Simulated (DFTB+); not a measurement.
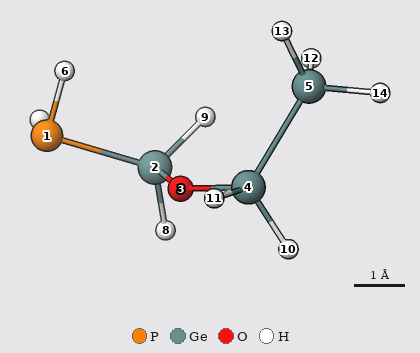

Fig. 1: The structure (ball-and-stick view, seen at a tilt; atoms are numbered from 1 in the order of the input). Sticks mark near contacts. Bond lengths as drawn: Ge–Ge 2.38 Å, Ge–H 1.50 to 1.53 Å, Ge–O 1.75 to 1.76 Å, Ge–P 2.29 Å and H–P 1.39 Å.

# Run report: Ge3PH9O, energy and gradient calculation

- system: Ge3PH9O
- method: GFN2-xTB, R-SCC, dispersion built in (DFTB+ 25.1)

The geometry comes from this level: GFN2-xTB.

Input file (dftb_in.hsd)
```
Geometry = GenFormat {
  <<< "start.gen"
}
Hamiltonian = xTB {
  Method = "GFN2-xTB"
  SCCTolerance = 1e-09
}
Analysis = {
  PrintForces = Yes
}
Options = {
  WriteResultsTag = Yes
}
ParserOptions = {
  ParserVersion = 14
}
```

File start.gen
```
14 C
P Ge O H
   1  1     -1.677000      2.242920      1.924380
   2  2     -1.544320      0.954340      0.038320
   3  3     -0.841930     -0.549970      0.610920
   4  2      0.237270     -1.847010      0.162230
   5  2      2.138110     -1.026950     -1.013660
   6  4     -0.367700      2.696560      1.788240
   7  4     -2.186560      3.330690      1.222110
   8  4     -2.872860      0.538750     -0.568260
   9  4     -0.667270      1.423540     -1.125630
  10  4     -0.606580     -2.837470     -0.623720
  11  4      0.516280     -2.459890      1.516370
  12  4      1.860630      0.153230     -1.903830
  13  4      3.250950     -0.568560     -0.113350
  14  4      2.760990     -2.050170     -1.914110
```

Launch command:
```bash
dftb+ > run.log
```

The program's output
```
|  DFTB+ development version (commit: a23bfb2)

Reading input file 'dftb_in.hsd'
Parser version: 14

--------------------------------------------------------------------------------

Processed input in HSD format written to 'dftb_pin.hsd'

Starting initialization...
--------------------------------------------------------------------------------
OpenMP threads:              1
Chosen random seed:          1617675791
Current stacksize:           unlimited
Mode:                        Static calculation
Self consistent charges:     Yes
SCC-tolerance:                 0.100000E-08
Max. scc iterations:                    100
Shell resolved Hubbard:      Yes
Spin polarisation:           No
Nr. of up electrons:            16.000000
Nr. of down electrons:          16.000000
Periodic boundaries:         No
Electronic solver:           Relatively robust
Mixer:                       Broyden mixer
Mixing parameter:                  0.200000
Nr. of chrg. vec. in memory:            100
Max. SCC-cycles:                        100
tblite library version:      0.3.0
-> parametrization:          GFN2-xTB
-> repulsion:                Yes
-> dispersion:               Yes
-> halogen bonding:          No
-> electrostatics:           Yes
   -> isotropic:             Yes
   -> anisotropic:           Yes
   -> third-order:           Yes
Electronic temperature:              0.950045E-03 H      0.258520E-01 eV
Initial charges:             Set automatically (system chrg:   0.000E+00)
Included shells:             P:  s, p, d
                            Ge:  s, p, d
                             O:  s, p
                             H:  s
Extra options:
                             Mulliken analysis
                             Force calculation
Force type                   original

--------------------------------------------------------------------------------

***  Geometry step: 0

 iSCC Total electronic   Diff electronic      SCC error
    1   -0.16958426E+02    0.00000000E+00    0.21362319E+01
    2   -0.17032915E+02   -0.16958426E+02    0.16004925E+01
    3   -0.17059143E+02   -0.74489601E-01    0.52062196E+00
    4   -0.17062484E+02   -0.26227751E-01    0.24260100E+00
    5   -0.17065165E+02   -0.33405418E-02    0.10033155E+00
    6   -0.17065291E+02   -0.26819609E-02    0.44417748E-01
    7   -0.17065419E+02   -0.12503873E-03    0.21081098E-01
    8   -0.17065706E+02   -0.12860906E-03    0.88049376E-02
    9   -0.17065799E+02   -0.28652377E-03    0.94028247E-02
   10   -0.17065817E+02   -0.93783923E-04    0.25668947E-02
   11   -0.17065836E+02   -0.17974091E-04    0.10495194E-02
   12   -0.17065837E+02   -0.18741547E-04    0.53505316E-03
   13   -0.17065834E+02   -0.13319218E-05    0.34072528E-03
   14   -0.17065835E+02    0.31782033E-05    0.12161581E-03
   15   -0.17065836E+02   -0.89853003E-06    0.39105377E-04
   16   -0.17065836E+02   -0.42262897E-06    0.77484812E-05
   17   -0.17065836E+02    0.92290026E-07    0.73191261E-05
   18   -0.17065836E+02    0.14426789E-08    0.21003046E-05
   19   -0.17065836E+02   -0.30556659E-07    0.40287212E-06
   20   -0.17065836E+02    0.55539218E-08    0.19372013E-06
   21   -0.17065836E+02   -0.30106406E-09    0.11449340E-06
   22   -0.17065836E+02   -0.55830895E-10    0.33742900E-07
   23   -0.17065836E+02    0.72362383E-09    0.22630985E-07
   24   -0.17065836E+02   -0.11294077E-10    0.69329030E-08
   25   -0.17065836E+02   -0.44757087E-10    0.67865691E-09

Total Energy:                      -17.0012855607 H         -462.6285 eV
Extrapolated to 0K:                -17.0012855607 H         -462.6285 eV
Total Mermin free energy:          -17.0012855607 H         -462.6285 eV
Force related energy:              -17.0012855607 H         -462.6285 eV

--------------------------------------------------------------------------------
--------------------------------------------------------------------------------
SCC                                    +       0.04 ( 83.3%)       0.07 ( 88.0%)
--------------------------------------------------------------------------------
Missing                                +       0.01 ( 16.7%)       0.01 ( 12.0%)
Total                                  =       0.05 (100.0%)       0.08 (100.0%)
--------------------------------------------------------------------------------
```

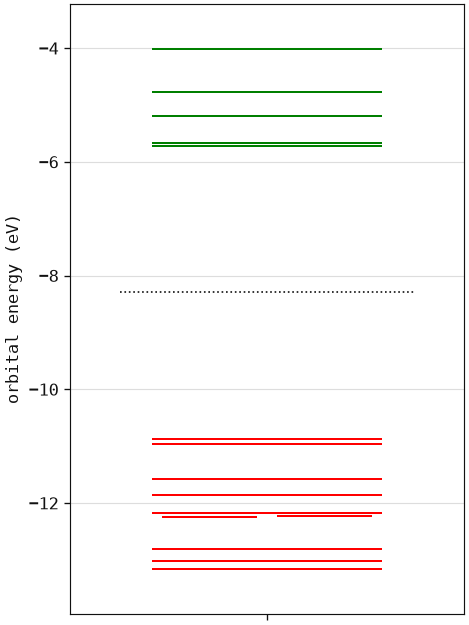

Fig. 2: Orbital energies near the frontier; the dotted line parts filled from empty levels, and levels within 0.02 eV of each other stand side by side. Highest filled −10.87 eV, lowest empty −5.72 eV, 5.15 eV apart.

Key numbers

```csv
quantity,value
outcome,converged
total energy,−17.001286 hartree
basis functions,49
largest force,0.020 eV/Å
HOMO,−10.87 eV
LUMO,−5.72 eV
dipole moment,1.78 D
hardware,"1 thread of Intel Xeon @ 2.50GHz (Skylake/Cascade Lake), 144 GiB of memory available, shared host"
peak memory,0.073 GiB
```

Remarks

Settings chosen away from the usual ones: scf_conv.

Cost: the DFTB+ run behind this (14 atoms in its input) needed 0.12 s of wall time on one thread of Intel Xeon Platinum 8259CL (Skylake/Cascade Lake). The machine was shared, so the time is rough.
